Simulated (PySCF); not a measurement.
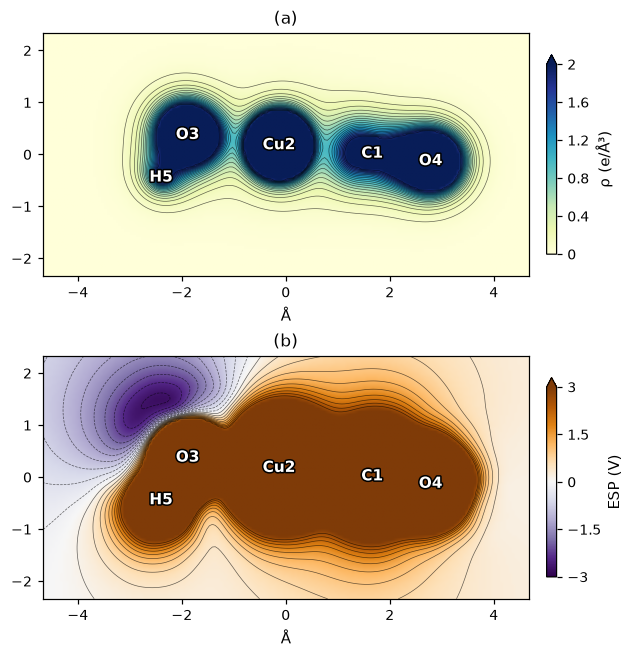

Figure. CHCuO₂ (SMILES O=[C+][Cu-][OH]). (a) total electron density; (b) electrostatic potential on the molecular plane.

Geometry: B3LYP-D3(BJ)/def2-SVP.

Method: Gaussian-basis quantum chemistry of an isolated molecule with PySCF, energy and nuclear gradient, functional PBE0 (PySCF).

The calculation's input:

```
# O=[C+][Cu-][OH]
from pyscf import gto, dft

mol = gto.M(
    atom='start.xyz',
    verbose=3,
    spin=0,
    max_memory=3720,
    basis='def2-tzvpd',
)

calc0 = dft.RKS(mol)
calc0.xc = 'pbe0'
calc0 = calc0.density_fit(auxbasis='def2-universal-jkfit')
calc0.max_cycle = 100
calc0.grids.level = 3
calc0.conv_tol = 1e-09
calc0.kernel()
if not calc0.converged:
    calc0 = calc0.newton().run(calc0.mo_coeff, calc0.mo_occ)

e_final = calc0.e_tot
print('Final energy', e_final)
grad = calc0.nuc_grad_method().kernel()
dip = calc0.dip_moment()
pop, q = calc0.mulliken_pop()
```

Run with:

```sh
OMP_NUM_THREADS=2 python input.py
```

Q: What do the fields say about this system?

A: The section cuts through C, Cu, O and H sites.
C–O (1.14 Å): the density is about 4.1 e/Å³ at the midpoint.
Cu–O (1.77 Å): ρ at the midpoint is about 0.95 e/Å³.
C–Cu (1.80 Å): ρ at the midpoint is about 0.95 e/Å³.
O–H (0.97 Å): ρ is about 3.7 e/Å³ halfway.
Outside the dense part of the molecule the potential is most negative (−2.8 V) near O3.

The PySCF run behind this (5 atoms in its input) needed 19 s of wall time on 2 threads of Arm Neoverse V1. The host was shared with other jobs, which can slow a run.
